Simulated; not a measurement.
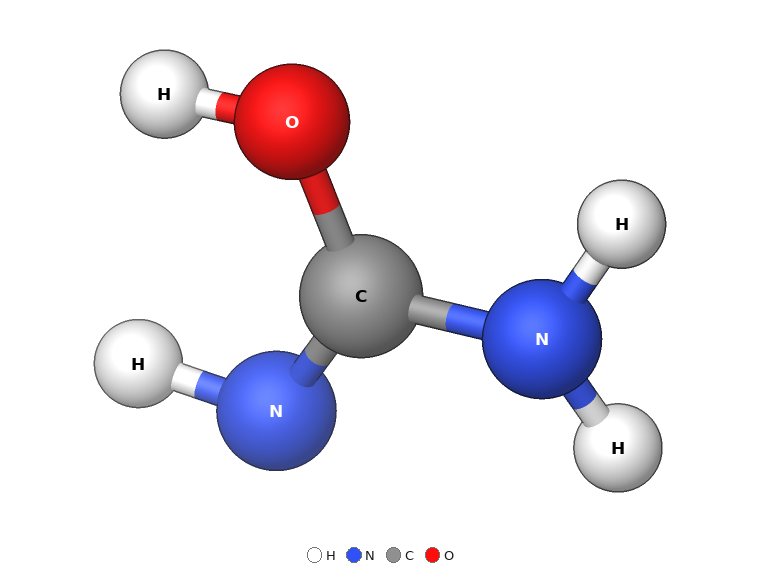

Every bond is drawn as one stick, whatever its order.

The geometry was computed by an optimisation with PBE0-D4/def2-TZVP.

**Count the atoms of each element.**

CH₄N₂O, 8 atoms: 1 carbon, 4 hydrogen, 2 nitrogen and 1 oxygen.

**How many atoms are distinct by symmetry?**

8: 1 H, 1 N, 1 C, 1 O, 1 N, 1 H, 1 H, 1 H.

**Count the bonded pairs by element.**

3 N–H, 2 C–N, 1 C–O, 1 O–H. Sticks follow a distance rule.

The parts below concern this one geometry. Atoms keep their numbers from picture to picture.

## Geometry

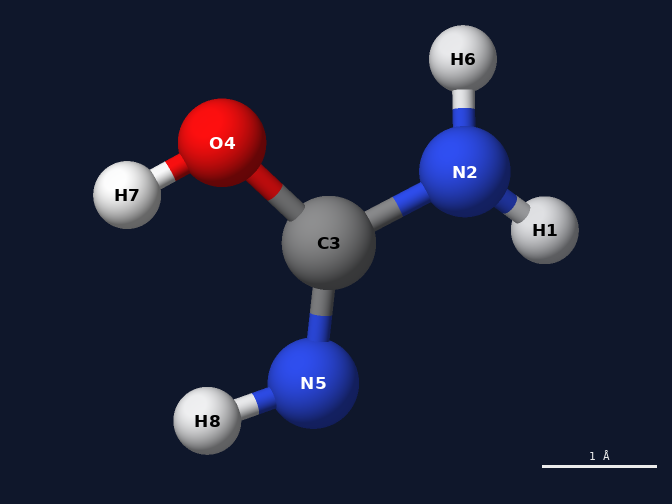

**Describe the coordination of atom 5.**

N5 has 2 neighbours (C3 at 1.27, H8 at 1.01 Å); the arrangement is bent.

**How are the neighbours of atom 4 arranged?**

O4 has 2 neighbours (C3 at 1.36, H7 at 0.96 Å); the arrangement is bent.

**How are the neighbours of atom 3 arranged?**

C3 has 3 neighbours (N2 at 1.36, O4 at 1.36, N5 at 1.27 Å); the arrangement is trigonal planar.

## Charges

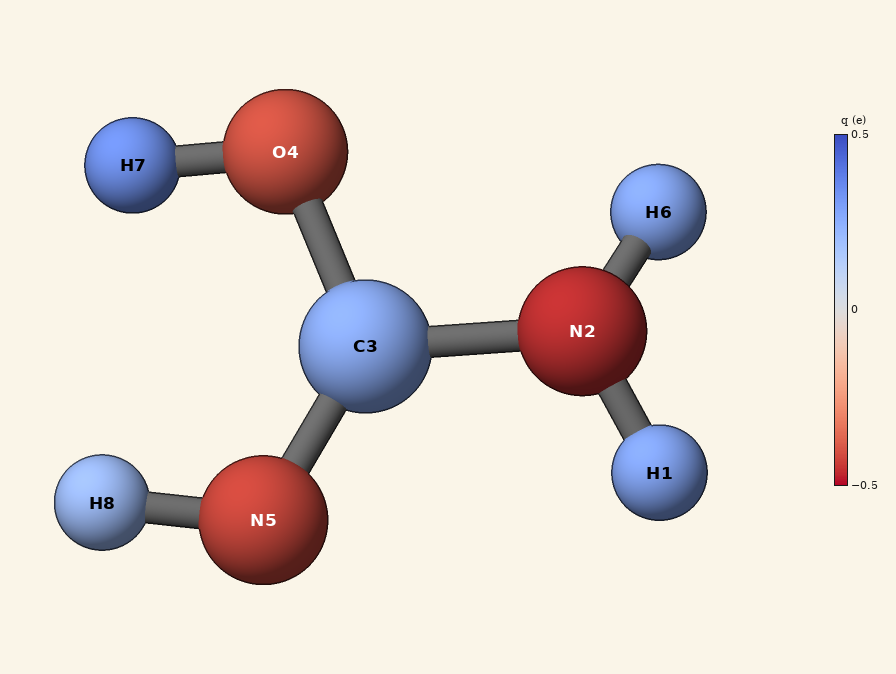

Atoms are coloured by their Mulliken charges. Method: RKS PBE0-D4/def2-TZVP.

**Which atom carries the highest charge (most positive or least negative)?**

H7 (0.32 e).

**And the lowest?**

N2 (−0.45 e).

List the Mulliken charges.

```
atom  value (e)
  H1       0.26
  N2      −0.45
  C3       0.24
  O4      −0.39
  N5      −0.41
  H6       0.25
  H7       0.32
  H8       0.18
```

## Thermal motion

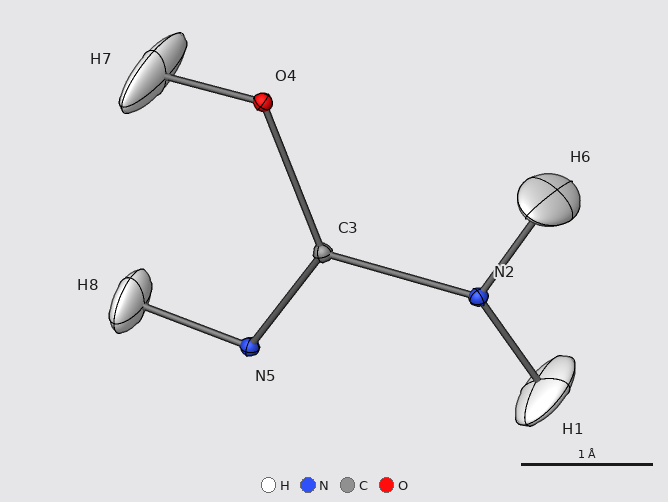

Displacement ellipsoids at the 50 % level, from the internal vibrations of the free molecule (harmonic, no overall translation or rotation; no half-axis is drawn under 0.075 Å). Vibrations computed with RKS PBE0-D4/def2-TZVP. Temperature: 600 K.

**Which atom moves most?**

H7, with U_eq = 0.0424 Å².

**Does H7 move more along its bond or across it?**

Across it: the root-mean-square amplitude is 0.073 Å along the bond and up to 0.321 Å across, since bending and torsion are softer than stretching.

Give the displacement parameters, one line for each set of equivalent atoms.

| atom | U_eq (Å²) | rms amplitudes (Å) |
| --- | --- | --- |
| H1 | 0.0299 | 0.073, 0.152, 0.247 |
| N2 | 0.0012 | 0.029, 0.035, 0.040 |
| C3 | 0.0015 | 0.032, 0.035, 0.046 |
| O4 | 0.0011 | 0.030, 0.033, 0.037 |
| N5 | 0.0011 | 0.025, 0.035, 0.037 |
| H6 | 0.0386 | 0.072, 0.148, 0.298 |
| H7 | 0.0424 | 0.072, 0.137, 0.321 |
| H8 | 0.0216 | 0.075, 0.144, 0.196 |

## Electronic properties

Level of theory: RKS PBE0-D4/def2-TZVPP.

**Estimate the LUMO energy (Kohn–Sham orbital).**

0.61 eV.

**Give the HOMO energy (Kohn–Sham orbital) at this level.**

−7.03 eV.

**Give the dispersion correction at this level.**

−8.7 kJ/mol.

Mulliken values depend strongly on the basis set and can even reverse the polarity of a bond.

Wall time of the runs with 8 atoms in the input: PBE0-D4/def2-TZVPP, 0.95 s; PBE0-D4/def2-TZVP relaxation, 10 s; PBE0-D4/def2-TZVP vibrational analysis, 32 s. They ran on 4 threads (processor not recorded). This isn't a like-for-like benchmark. The program was a development build.
